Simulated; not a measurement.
A series of calculations on C$_{2}$H$_{5}$NO

## 1. Relaxation

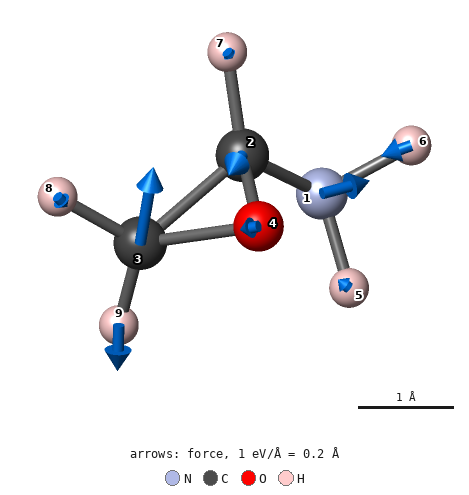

Starting geometry of C₂H₅NO with the computed forces as blue arrows. The picture is a ball-and-stick view, seen at a tilt.

The run was meant to prepare an end point of a later path (torsion) calculation, from a guessed geometry; whether the relaxed structure still is that end point isn't judged here.

Computed with an electronic-structure code, RKS B3LYP-D4/cc-pVDZ.

Input file:
```yaml
crystal:
  periodic: [false, false, false]
  atoms:
    - { symbol: "N", position_ang: [-0.9342, 0.8909, -0.3869] }
    - { symbol: C, position_ang: [0.2102, 0.3966, 0.232] }
    - { symbol: C, position_ang: [0.3547, -1.078, 0.4127] }
    - { symbol: O, position_ang: [1.1022, -0.3648, -0.6505] }
    - { symbol: H, position_ang: [-1.2391, 0.3265, -1.1986] }
    - { symbol: H, position_ang: [-0.7627, 1.8491, -0.8316] }
    - { symbol: H, position_ang: [0.7399, 1.0554, 0.9455] }
    - { symbol: H, position_ang: [1.0487, -1.4009, 1.2379] }
    - { symbol: H, position_ang: [-0.4313, -1.721, 0.2224] }
basis:
  gaussian: { orbitals: cc-pVDZ }
hamiltonian:
  xc: b3lyp
  dispersion: d4
relax:
  f_tol: 0.015
  max_steps: 40
output:
  orbitals: {}
```

Command:
```bash
dft run input.yaml --threads 1 --pin off --max-ram 2048MiB --backend cpu --events-out ev --progress --plain --runs-dir out
```

Is this structure relaxed? If not, where do the atoms go?

It isn't relaxed: the largest force vector, on C3, is 4.57 eV/Å. The final displacements follow the starting forces only in part (cosine between the two patterns 0.31). The energy falls by 0.325 eV in 5 geometry steps. The largest force component goes from 3.4 to 0.012 eV/Å. H5 moves most after the best rigid fit: 0.18 Å. Largest moves by element: H 0.18 Å, O 0.07 Å, N 0.05 Å, C 0.05 Å. Among the contacts that change: C3–H9 1.033 → 1.099 Å, N1–H6 1.070 → 1.022 Å, C3–O4 1.482 → 1.441 Å, C2–C3 1.493 → 1.464 Å. Bond angles that change, for instance: O4–C3–H9 123.4° → 115.5°, N1–C2–O4 114.6° → 120.4°, N1–C2–H7 118.0° → 112.7°.

## 2. Relaxation

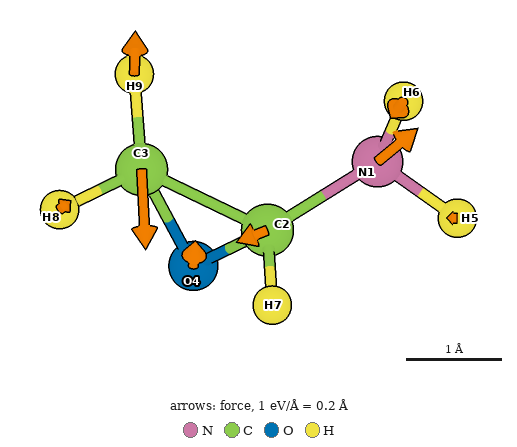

Starting geometry of C₂H₅NO with the computed forces as orange arrows. A ball-and-stick model, seen face on.

The run was meant to prepare an end point of a later path (torsion) calculation, from a guessed geometry; whether the relaxed structure still is that end point isn't judged here.

Level of theory: RKS B3LYP-D4/cc-pVDZ. Settings: no spin polarisation; force threshold 0.015 eV/Å; at most 40 steps.

What follows when this structure is relaxed?

It isn't relaxed: the largest force vector, on C3, is 4.47 eV/Å. The final displacements follow the starting forces only in part (cosine between the two patterns 0.46). H9 moves most after the best rigid fit: 0.11 Å. By element the largest moves are H 0.11 Å, C 0.06 Å, O 0.05 Å, N 0.05 Å. Near-neighbour distances that change, for instance: C3–H9 1.033 → 1.096 Å, C3–O4 1.483 → 1.432 Å, N1–H6 1.070 → 1.022 Å, C2–O4 1.468 → 1.427 Å. Among the angles between lasting bonds that change: O4–C3–H9 123.4° → 115.0°, O4–C3–H8 110.7° → 115.8°, C2–C3–H8 115.6° → 120.1°. The energy falls by 29.5 kJ/mol in 5 geometry steps. The largest force component goes from 3.1 to 0.008 eV/Å.

## 3. Path

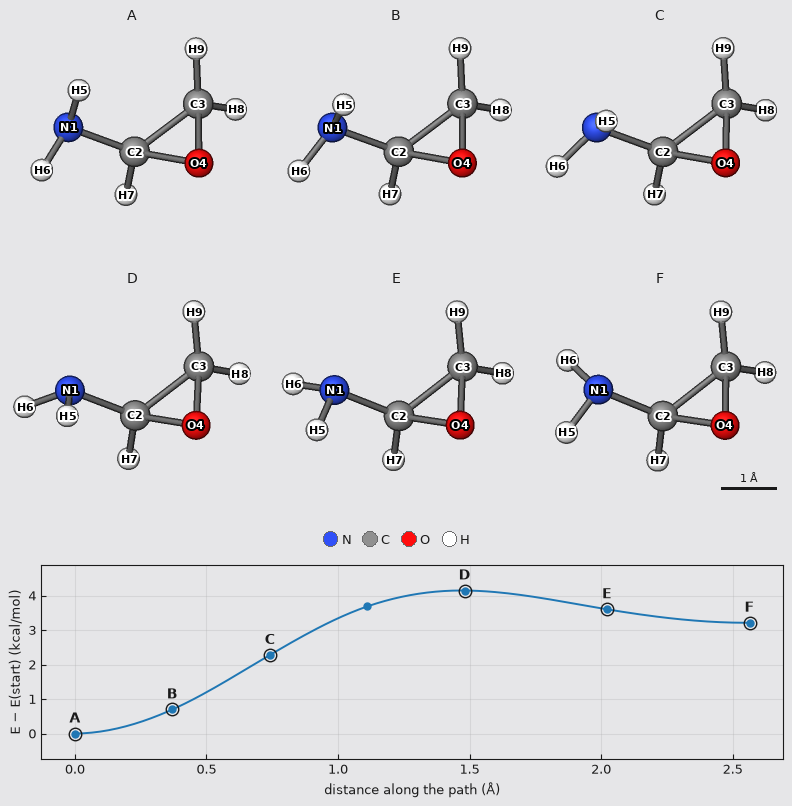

NEB run on C2H5NO. Images are numbered from 0 (start) to 6 (end). Frames A to F are images 0, 1, 2, 4, 5, 6. Style: ball-and-stick. Shown at a tilt.

Theory: RKS B3LYP-D4/cc-pVDZ. Set-up: 5 movable images; climbing image; force threshold 0.03 eV/Å; iteration limit 60; starting path through a guess of the saddle point.

Question: Describe the mechanism and the energy profile.

Answer: The motion is a rotation about the N1–C2 bond by about 130°. No bond forms or breaks between the ends. Among the angles between lasting bonds that change up to the highest image: N1–C2–O4 120.4° → 114.4°, N1–C2–H7 112.7° → 117.0°. The energy climbs by 4.15 kcal/mol to image 4 and then falls by 0.93 kcal/mol, so the end point sits at +3.21 kcal/mol. The band is converged. At the top, the vibrational analysis gives one imaginary mode (228i cm⁻¹), as a transition state must have.

The run took 65 s on 1 thread of Intel(R) Xeon(R) Platinum 8559C (Emerald Rapids) (shared host), peak memory 0.25 GiB.
